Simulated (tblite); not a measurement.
**Geometry relaxation, with input and output: B$_{2}$H$_{7}$ (charge −1)**

B$_{2}$H$_{7}$, charge −1, computed with GFN2-xTB geometry optimisation, gas phase (tblite 0.8.0).

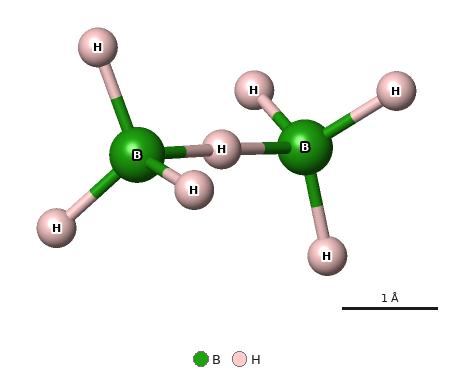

Fig. 1: The starting structure (ball-and-stick view, seen at a tilt). Bond lengths as drawn: B–H 1.20 to 1.32 Å.

Input file:
```
{"job": {"xc": "GFN2-xTB", "basis": "xTB", "kind": "relax"}, "charge": -1, "multiplicity": 1}
B      1.007100     0.429400    -0.747700
H     -0.006800     0.007400    -0.010400
B     -0.989200    -0.435700     0.745900
H      0.692700     1.542300    -1.116300
H      1.965600     0.428200    -0.030800
H      1.085600    -0.343600    -1.660600
H     -1.902700    -0.654900    -0.016600
H     -1.244500     0.457500     1.517600
H     -0.594200    -1.424700     1.293700
```

The first line tells a small driver script what to run in tblite; the rest is the geometry in Å.

Machine: 1 CPU thread, shared host.

Launched with:
```bash
OMP_NUM_THREADS=1 python <driver script> task.json out
```

What the program printed:
```
step      E/eV     max force
  0    -169.92591    0.311
  1    -169.92880    0.137
  2    -169.92988    0.061
  3    -169.93006    0.048
  4    -169.93036    0.028
  5    -169.93040    0.021
  6    -169.93044    0.013
  7    -169.93046    0.014
  8    -169.93047    0.014
  9    -169.93049    0.010
 10    -169.93050    0.008
 11    -169.93050    0.006
 12    -169.93050    0.006
 13    -169.93051    0.006
 14    -169.93051    0.005
 15    -169.93051    0.003
 16    -169.93051    0.003
```

Trajectory as extended XYZ (Å, eV, eV/Å), 12 frames, from step=0 to step=16:
```
9
Properties=species:S:1:pos:R:3:forces:R:3 step=0 energy=-169.92591
B     1.0071    0.4294   -0.7477   -0.2060   0.2190  -0.0790
H    -0.0068    0.0074   -0.0104    0.0550  -0.0190   0.0350
B    -0.9892   -0.4357    0.7459   -0.2030   0.1370  -0.0770
H     0.6927    1.5423   -1.1163    0.0960  -0.1990   0.0800
H     1.9656    0.4282   -0.0308    0.0350  -0.0050  -0.0160
H     1.0856   -0.3436   -1.6606    0.0580  -0.0150   0.0050
H    -1.9027   -0.6549   -0.0166    0.1070   0.0050   0.1250
H    -1.2445    0.4575    1.5176    0.0350  -0.1080  -0.0730
H    -0.5942   -1.4247    1.2937    0.0230  -0.0150  -0.0010
9
Properties=species:S:1:pos:R:3:forces:R:3 step=1 energy=-169.92880
B     1.0042    0.4325   -0.7488   -0.1060   0.0830  -0.0250
H    -0.0060    0.0071   -0.0099    0.0410  -0.0130   0.0320
B    -0.9921   -0.4338    0.7448   -0.0950   0.0540  -0.0300
H     0.6941    1.5395   -1.1152    0.0580  -0.0930   0.0440
H     1.9661    0.4282   -0.0310   -0.0070   0.0030  -0.0420
H     1.0864   -0.3438   -1.6605    0.0450   0.0050   0.0150
H    -1.9011   -0.6549   -0.0148    0.0460  -0.0020   0.0730
H    -1.2440    0.4560    1.5165    0.0170  -0.0630  -0.0420
H    -0.5939   -1.4249    1.2937    0.0010   0.0270  -0.0240
9
Properties=species:S:1:pos:R:3:forces:R:3 step=2 energy=-169.92988
B     1.0011    0.4350   -0.7496   -0.0170  -0.0390   0.0200
H    -0.0048    0.0067   -0.0090    0.0220  -0.0080   0.0270
B    -0.9949   -0.4321    0.7439    0.0060  -0.0090   0.0030
H     0.6957    1.5367   -1.1139    0.0170   0.0100   0.0070
H     1.9659    0.4282   -0.0322   -0.0300   0.0080  -0.0520
H     1.0877   -0.3437   -1.6601    0.0300   0.0160   0.0170
H    -1.8998   -0.6549   -0.0127   -0.0160  -0.0090   0.0180
H    -1.2435    0.4542    1.5153   -0.0020  -0.0130  -0.0070
H    -0.5938   -1.4242    1.2931   -0.0110   0.0440  -0.0330
9
Properties=species:S:1:pos:R:3:forces:R:3 step=4 energy=-169.93036
B     0.9986    0.4335   -0.7486   -0.0020  -0.0090   0.0020
H    -0.0029    0.0060   -0.0067    0.0030  -0.0070   0.0160
B    -0.9956   -0.4319    0.7435    0.0110   0.0060  -0.0100
H     0.6974    1.5364   -1.1129   -0.0030   0.0120   0.0020
H     1.9642    0.4288   -0.0360    0.0080   0.0030  -0.0070
H     1.0903   -0.3428   -1.6590    0.0110  -0.0060  -0.0060
H    -1.9006   -0.6556   -0.0108   -0.0270  -0.0070  -0.0050
H    -1.2435    0.4528    1.5145   -0.0080   0.0140   0.0110
H    -0.5943   -1.4213    1.2908    0.0070  -0.0070  -0.0020
9
Properties=species:S:1:pos:R:3:forces:R:3 step=5 energy=-169.93040
B     0.9983    0.4332   -0.7484    0.0000   0.0010  -0.0030
H    -0.0026    0.0058   -0.0062    0.0020  -0.0060   0.0120
B    -0.9955   -0.4318    0.7433    0.0020   0.0070  -0.0090
H     0.6976    1.5366   -1.1127   -0.0040   0.0050   0.0030
H     1.9641    0.4289   -0.0365    0.0120   0.0020  -0.0020
H     1.0907   -0.3427   -1.6590    0.0080  -0.0070  -0.0070
H    -1.9011   -0.6558   -0.0107   -0.0200  -0.0040  -0.0030
H    -1.2436    0.4529    1.5146   -0.0070   0.0110   0.0080
H    -0.5943   -1.4211    1.2905    0.0080  -0.0100   0.0000
9
Properties=species:S:1:pos:R:3:forces:R:3 step=7 energy=-169.93046
B     0.9980    0.4329   -0.7485    0.0090   0.0070  -0.0070
H    -0.0022    0.0052   -0.0049    0.0020  -0.0020   0.0010
B    -0.9954   -0.4313    0.7427   -0.0130  -0.0010   0.0050
H     0.6975    1.5369   -1.1123   -0.0060  -0.0050   0.0040
H     1.9646    0.4292   -0.0374    0.0090   0.0020   0.0000
H     1.0918   -0.3431   -1.6593    0.0010  -0.0020  -0.0020
H    -1.9028   -0.6562   -0.0105   -0.0030   0.0020   0.0050
H    -1.2442    0.4534    1.5150   -0.0030   0.0000  -0.0020
H    -0.5939   -1.4212    1.2900    0.0020  -0.0010  -0.0030
9
Properties=species:S:1:pos:R:3:forces:R:3 step=8 energy=-169.93047
B     0.9982    0.4331   -0.7487    0.0110   0.0000  -0.0020
H    -0.0020    0.0050   -0.0045    0.0030   0.0000  -0.0030
B    -0.9958   -0.4311    0.7426   -0.0100  -0.0050   0.0080
H     0.6973    1.5369   -1.1121   -0.0050  -0.0030   0.0020
H     1.9651    0.4294   -0.0376    0.0050   0.0020  -0.0020
H     1.0922   -0.3433   -1.6594    0.0000   0.0020   0.0010
H    -1.9034   -0.6563   -0.0104    0.0000   0.0030   0.0060
H    -1.2444    0.4537    1.5151   -0.0020  -0.0030  -0.0040
H    -0.5936   -1.4213    1.2898   -0.0020   0.0040  -0.0040
9
Properties=species:S:1:pos:R:3:forces:R:3 step=10 energy=-169.93050
B     0.9991    0.4332   -0.7491    0.0030  -0.0060   0.0050
H    -0.0015    0.0046   -0.0041    0.0020   0.0010  -0.0050
B    -0.9968   -0.4312    0.7429    0.0020  -0.0030   0.0030
H     0.6967    1.5367   -1.1116   -0.0030  -0.0010  -0.0010
H     1.9662    0.4297   -0.0381    0.0030   0.0030  -0.0040
H     1.0927   -0.3434   -1.6597    0.0000   0.0040   0.0010
H    -1.9044   -0.6563   -0.0098    0.0000   0.0020   0.0030
H    -1.2450    0.4539    1.5151   -0.0020  -0.0030  -0.0010
H    -0.5935   -1.4212    1.2892   -0.0060   0.0030   0.0000
9
Properties=species:S:1:pos:R:3:forces:R:3 step=11 energy=-169.93050
B     0.9994    0.4331   -0.7491   -0.0010  -0.0030   0.0050
H    -0.0014    0.0046   -0.0041    0.0010   0.0000  -0.0040
B    -0.9970   -0.4313    0.7431    0.0040   0.0000  -0.0010
H     0.6964    1.5366   -1.1115   -0.0010  -0.0020  -0.0010
H     1.9666    0.4299   -0.0383    0.0040   0.0030  -0.0030
H     1.0929   -0.3434   -1.6597    0.0010   0.0030   0.0000
H    -1.9046   -0.6562   -0.0096    0.0000   0.0020   0.0010
H    -1.2452    0.4538    1.5150   -0.0020  -0.0020   0.0010
H    -0.5936   -1.4211    1.2891   -0.0050   0.0000   0.0020
9
Properties=species:S:1:pos:R:3:forces:R:3 step=13 energy=-169.93051
B     0.9997    0.4329   -0.7489   -0.0030   0.0030   0.0000
H    -0.0012    0.0045   -0.0044   -0.0010  -0.0020   0.0000
B    -0.9970   -0.4314    0.7432    0.0030   0.0040  -0.0040
H     0.6961    1.5364   -1.1115    0.0000  -0.0030   0.0000
H     1.9672    0.4302   -0.0387    0.0030   0.0020  -0.0010
H     1.0931   -0.3431   -1.6597    0.0010   0.0000  -0.0010
H    -1.9048   -0.6560   -0.0093   -0.0010   0.0010  -0.0010
H    -1.2455    0.4536    1.5150    0.0000   0.0000   0.0020
H    -0.5940   -1.4211    1.2891   -0.0020  -0.0040   0.0040
9
Properties=species:S:1:pos:R:3:forces:R:3 step=14 energy=-169.93051
B     0.9998    0.4329   -0.7487   -0.0020   0.0030  -0.0020
H    -0.0011    0.0044   -0.0045   -0.0010  -0.0030   0.0020
B    -0.9970   -0.4313    0.7431    0.0000   0.0020  -0.0030
H     0.6960    1.5362   -1.1115    0.0000  -0.0010   0.0000
H     1.9676    0.4304   -0.0389    0.0010   0.0010   0.0000
H     1.0932   -0.3430   -1.6598    0.0010  -0.0010  -0.0010
H    -1.9050   -0.6559   -0.0091    0.0000   0.0010  -0.0020
H    -1.2456    0.4535    1.5150    0.0010   0.0000   0.0020
H    -0.5942   -1.4212    1.2892   -0.0020  -0.0030   0.0030
9
Properties=species:S:1:pos:R:3:forces:R:3 step=16 energy=-169.93051
B     0.9998    0.4329   -0.7487    0.0010   0.0000  -0.0020
H    -0.0011    0.0042   -0.0045    0.0000  -0.0020   0.0020
B    -0.9969   -0.4312    0.7430   -0.0010  -0.0010   0.0020
H     0.6958    1.5360   -1.1114   -0.0010   0.0010   0.0000
H     1.9680    0.4306   -0.0392   -0.0010   0.0010  -0.0010
H     1.0934   -0.3429   -1.6598    0.0010   0.0000   0.0000
H    -1.9051   -0.6558   -0.0091    0.0010   0.0010  -0.0020
H    -1.2457    0.4535    1.5151    0.0020   0.0000   0.0000
H    -0.5945   -1.4213    1.2893   -0.0020   0.0000   0.0010
```

Summary:

```csv
quantity,value
outcome,converged
total energy,−169.9305 eV
peak memory,0.17 GiB
```

Run time: the GFN2-xTB geometry optimisation behind this (9 atoms in its input) took 0.07 s (wall time) on one thread of Arm Neoverse V1. The machine was shared, so the time is rough.
